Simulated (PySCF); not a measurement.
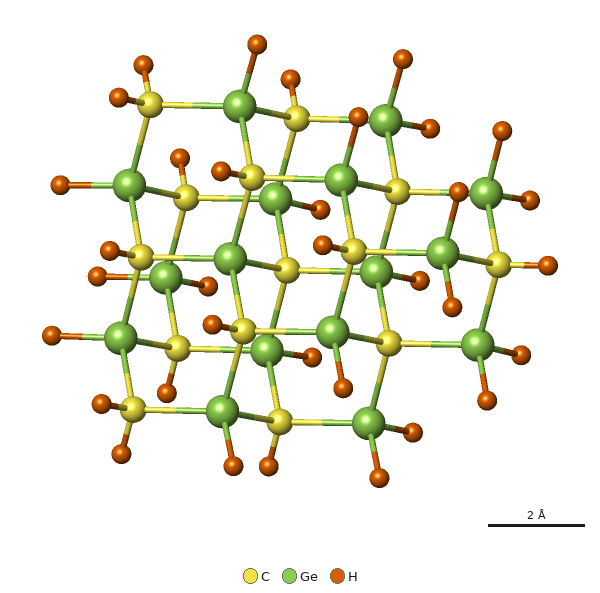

Figure 1. The structure (ball-and-stick view, seen at a tilt). Sticks mark near contacts. Bond lengths as drawn: C–Ge 1.96 to 1.99 Å, C–H 1.09 Å and Ge–H 1.51 to 1.53 Å.

# C$_{14}$H$_{34}$Ge$_{16}$: NMR shielding calculation

System: C$_{14}$H$_{34}$Ge$_{16}$.
Method: GIAO KT3/pcSseg-1 NMR shielding, non-relativistic, gas phase (PySCF 2.14.0).

The geometry comes from this level: GFN2-xTB. Figures and captions count atoms from 1; the log counts them from 0 in places.

Input file:
```
{"job": {"kind": "nmr", "xc": "KT3", "basis": "pcSseg-1", "pop": false}, "charge": 0, "multiplicity": 1}
C     -2.451582    -1.197016    -0.175688
C     -0.186351    -3.483581    -0.186263
C     -2.449984    -3.465919    -2.450729
C     -0.175370    -1.197260    -2.451634
Ge    -1.309939    -2.327117    -3.581264
Ge    -1.320993    -4.610390    -1.321763
Ge    -3.580700    -2.326128    -1.311726
C     -0.189752    -1.197349     2.112741
Ge    -1.318786    -2.337066     0.962792
C     -0.165187     1.080178    -0.164849
Ge    -1.303486    -0.057958    -1.303830
C     -0.176969     1.085168     4.391503
C     -2.453896     1.063369     2.093647
C     -0.163101     3.363612     2.096355
Ge    -1.308134     2.216273     0.967198
Ge    -1.319688    -0.058474     3.255692
Ge    -3.583260    -0.067050     0.953062
C      2.112947    -1.196817    -0.189809
Ge     0.963183    -2.336990    -1.318431
C      2.095464     3.364106    -0.161931
C      4.391173     1.086672    -0.178087
C      2.093000     1.064428    -2.453532
Ge     3.255215    -0.057572    -1.319849
Ge     0.953494    -0.067203    -3.582933
Ge     0.966740     2.216792    -1.307468
Ge     0.964007     4.501751     0.965321
C      2.111915     1.109866     2.112278
Ge     3.255328     2.233112     0.965464
Ge     0.978784    -0.057084     0.978938
Ge     0.965109     2.233003     3.255696
H      0.442898    -4.113269     0.442997
H     -3.082406    -4.089368    -3.083128
H     -2.161041    -1.456930    -4.483929
H     -0.431662    -3.181209    -4.473086
H     -2.183951    -5.506806    -0.456527
H     -0.454543    -5.505461    -2.185021
H     -4.474788    -3.179182    -0.434388
H     -4.481199    -1.454781    -2.163948
H      0.439480    -1.832024     2.737748
H     -2.231624    -3.205380     1.833138
H     -2.183856     0.838756    -2.184524
H     -0.800852     1.707373     5.030589
H      0.444991     0.465908     5.035464
H     -3.086362     1.696314     2.716574
H     -0.799806     3.989310     2.722121
H     -2.174989     3.076793     0.040131
H     -2.212874    -0.960436     4.108032
H     -4.476440    -0.946215     1.802908
H     -4.476389     0.787356     0.078155
H      2.738662    -1.831056     0.439066
H      1.833410    -3.205381    -2.231742
H      2.721388     3.990248    -0.798150
H      5.028364     1.710373    -0.802365
H      5.036855     0.468160     0.442739
H      2.715904     1.697368    -3.085965
H      4.107255    -0.959232    -2.213630
H      0.079014     0.786137    -4.477331
H      1.804880    -0.946202    -4.474781
H      0.039694     3.077745    -2.173669
H      0.100869     5.399238     0.102157
H      1.830079     5.393258     1.831546
H      2.741893     0.480136     2.741744
H      4.115046     3.128746     1.860189
H      1.859358     3.128663     4.115078
```

The first line tells a small driver script what to run in PySCF; the rest is the geometry in Å.

Launched with:
```bash
OMP_NUM_THREADS=4 python <driver script> task.json out
```

The program's output:
```
start: PBE on a coarse grid of 245389 points
cycle   1  E = -33775.3968504857  dE = -5.620e+00  |g| = 4.460e+00  |ddm| = 1.007e+01
cycle   2  E = -33772.3419278668  dE =  3.055e+00  |g| = 6.012e+00  |ddm| = 7.318e+00
cycle   3  E = -33776.6351325127  dE = -4.293e+00  |g| = 1.226e+00  |ddm| = 6.162e+00
cycle   4  E = -33777.0079575305  dE = -3.728e-01  |g| = 4.839e-01  |ddm| = 2.345e+00
cycle   5  E = -33777.0532311315  dE = -4.527e-02  |g| = 1.968e-01  |ddm| = 9.266e-01
cycle   6  E = -33777.0631198935  dE = -9.889e-03  |g| = 5.668e-02  |ddm| = 3.502e-01
cycle   7  E = -33777.0638726147  dE = -7.527e-04  |g| = 1.955e-02  |ddm| = 9.873e-02
cycle   8  E = -33777.0639455433  dE = -7.293e-05  |g| = 6.240e-03  |ddm| = 3.189e-02
final grid: 479123 points
cycle   9  E = -33919.8039588830  dE = -1.265e-02  |g| = 1.897e+00  |ddm| = 1.930e+00
cycle  10  E = -33919.6274158845  dE =  1.765e-01  |g| = 2.403e+00  |ddm| = 2.487e+00
cycle  11  E = -33920.0198873042  dE = -3.925e-01  |g| = 1.638e-01  |ddm| = 1.487e+00
cycle  12  E = -33920.0251390468  dE = -5.252e-03  |g| = 7.803e-02  |ddm| = 3.654e-01
cycle  13  E = -33920.0266050469  dE = -1.466e-03  |g| = 3.016e-02  |ddm| = 1.622e-01
cycle  14  E = -33920.0268591093  dE = -2.541e-04  |g| = 4.612e-03  |ddm| = 4.508e-02
cycle  15  E = -33920.0268535072  dE =  5.602e-06  |g| = 2.119e-03  |ddm| = 1.026e-02
cycle  16  E = -33920.0268559134  dE = -2.406e-06  |g| = 6.004e-04  |ddm| = 4.041e-03
cycle  17  E = -33920.0268445006  dE =  1.141e-05  |g| = 2.412e-04  |ddm| = 1.187e-03
cycle  18  E = -33920.0268476383  dE = -3.138e-06  |g| = 5.889e-05  |ddm| = 3.908e-04
converged SCF energy = -33920.0268476383

GIAO shielding tensors (ppm)
atom      isotropic    diamagn.    paramagn.     s11        s22        s33       span
  0 C      183.302     262.947     -79.645    172.650    183.589    193.668     21.018
  1 C      176.967     255.030     -78.063    168.061    173.599    189.241     21.180
  2 C      189.988     266.369     -76.381    177.513    180.437    212.014     34.501
  3 C      183.307     262.985     -79.678    172.676    183.566    193.677     21.001
  4 Ge    1416.408    2756.319   -1339.911   1325.508   1385.589   1538.128    212.620
  5 Ge    1419.416    2756.464   -1337.048   1339.129   1395.700   1523.420    184.291
  6 Ge    1416.534    2756.315   -1339.782   1325.608   1385.754   1538.240    212.632
  7 C      167.066     255.631     -88.566    164.381    166.911    169.905      5.524
  8 Ge    1330.711    2755.917   -1425.206   1261.936   1357.574   1372.622    110.686
  9 C      168.109     259.532     -91.424    155.957    171.448    176.921     20.964
 10 Ge    1322.398    2754.591   -1432.193   1244.388   1357.209   1365.598    121.211
 11 C      175.039     256.714     -81.674    171.055    175.513    178.550      7.495
 12 C      180.127     260.988     -80.861    168.938    179.243    192.201     23.263
 13 C      180.368     260.875     -80.507    169.380    179.309    192.415     23.035
 14 Ge    1336.121    2757.084   -1420.963   1270.473   1365.985   1371.904    101.431
 15 Ge    1349.280    2758.432   -1409.152   1290.677   1371.554   1385.608     94.931
 16 Ge    1423.869    2757.015   -1333.146   1327.702   1395.029   1548.876    221.174
 17 C      167.082     255.628     -88.546    164.403    166.930    169.913      5.510
 18 Ge    1330.633    2755.926   -1425.293   1261.885   1357.594   1372.420    110.536
 19 C      180.348     260.868     -80.521    169.357    179.298    192.388     23.031
 20 C      175.042     256.722     -81.680    171.066    175.527    178.534      7.469
 21 C      180.144     260.992     -80.847    168.943    179.259    192.231     23.288
 22 Ge    1349.321    2758.425   -1409.105   1290.793   1371.468   1385.701     94.908
 23 Ge    1423.875    2757.025   -1333.150   1327.708   1395.049   1548.870    221.162
 24 Ge    1336.182    2757.073   -1420.890   1270.430   1366.204   1371.913    101.483
 25 Ge    1427.323    2756.799   -1329.476   1343.599   1403.842   1534.529    190.929
 26 C      169.651     256.121     -86.470    165.675    169.122    174.155      8.479
 27 Ge    1347.653    2757.118   -1409.464   1289.691   1368.196   1385.074     95.383
 28 Ge    1281.633    2754.218   -1472.586   1269.226   1286.668   1289.005     19.779
 29 Ge    1347.702    2757.121   -1409.419   1289.821   1368.223   1385.062     95.241
 30 H       31.761      33.016      -1.255     25.423     29.126     40.733     15.309
 31 H       32.162      30.932       1.231     25.792     25.905     44.790     18.999
 32 H       27.333      29.835      -2.502     20.798     22.358     38.844     18.045
 33 H       27.370      30.570      -3.200     20.217     22.379     39.515     19.298
 34 H       27.120      29.014      -1.894     20.067     21.441     39.852     19.785
 35 H       27.120      29.017      -1.897     20.066     21.448     39.845     19.779
 36 H       27.368      30.562      -3.194     20.210     22.380     39.514     19.305
 37 H       27.334      29.838      -2.504     20.806     22.359     38.837     18.031
 38 H       31.477      34.748      -3.271     26.748     29.320     38.363     11.615
 39 H       26.363      33.227      -6.864     18.914     22.067     38.110     19.196
 40 H       26.465      33.718      -7.253     21.280     22.267     35.850     14.570
 41 H       31.349      29.489       1.859     25.505     27.477     41.064     15.559
 42 H       31.364      30.832       0.532     26.104     27.422     40.565     14.461
 43 H       31.893      33.550      -1.657     25.202     28.459     42.019     16.817
 44 H       31.911      32.909      -0.999     25.453     28.328     41.952     16.499
 45 H       26.468      32.239      -5.771     20.025     22.396     36.984     16.958
 46 H       26.449      30.949      -4.500     18.256     21.811     39.280     21.024
 47 H       27.427      31.410      -3.982     20.057     22.399     39.827     19.770
 48 H       27.402      30.701      -3.300     21.019     22.273     38.913     17.893
 49 H       31.477      34.746      -3.269     26.746     29.319     38.365     11.620
 50 H       26.360      33.232      -6.872     18.914     22.066     38.102     19.188
 51 H       31.909      32.911      -1.002     25.452     28.327     41.949     16.497
 52 H       31.351      29.497       1.853     25.513     27.480     41.059     15.545
 53 H       31.362      30.829       0.534     26.093     27.421     40.572     14.479
 54 H       31.895      33.554      -1.659     25.201     28.461     42.022     16.821
 55 H       26.450      30.951      -4.501     18.256     21.815     39.279     21.023
 56 H       27.402      30.702      -3.300     21.012     22.275     38.920     17.908
 57 H       27.428      31.411      -3.983     20.061     22.400     39.823     19.762
 58 H       26.469      32.243      -5.774     20.026     22.395     36.988     16.962
 59 H       27.199      28.970      -1.771     20.334     21.833     39.429     19.095
 60 H       27.226      29.399      -2.173     20.499     20.635     40.543     20.044
 61 H       31.544      34.183      -2.638     27.156     28.696     38.780     11.624
 62 H       26.449      30.256      -3.807     18.534     21.099     39.714     21.180
 63 H       26.454      30.263      -3.809     18.536     21.100     39.725     21.189
```

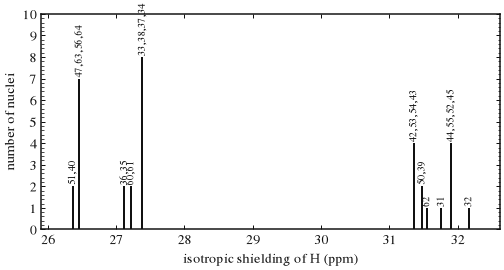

Figure 2. Isotropic shieldings of the hydrogen nuclei in this fixed geometry, labelled by atom number; shielding grows to the right, so chemical shift grows to the left. The least shielded is H51 (26.4 ppm), the most shielded H32 (32.2 ppm).

Results in brief:

```csv
quantity,value
outcome,converged
total energy,−33920.026848 hartree
HOMO,−5.90 eV
LUMO,−1.13 eV
dipole moment,2.21 D
"isotropic shielding, C",167.1 to 190.0 ppm
"isotropic shielding, Ge",1281.6 to 1427.3 ppm
"isotropic shielding, H",26.4 to 32.2 ppm
hardware,"4 CPU threads, shared host"
wall time,3.6 min (CPU time 12 min)
peak memory,3.2 GiB
```

Remarks:

Spin–orbit coupling is left out, which matters for the heavy atoms.

Hardware used: 4 threads of Arm Neoverse N1. The machine was shared with other jobs.
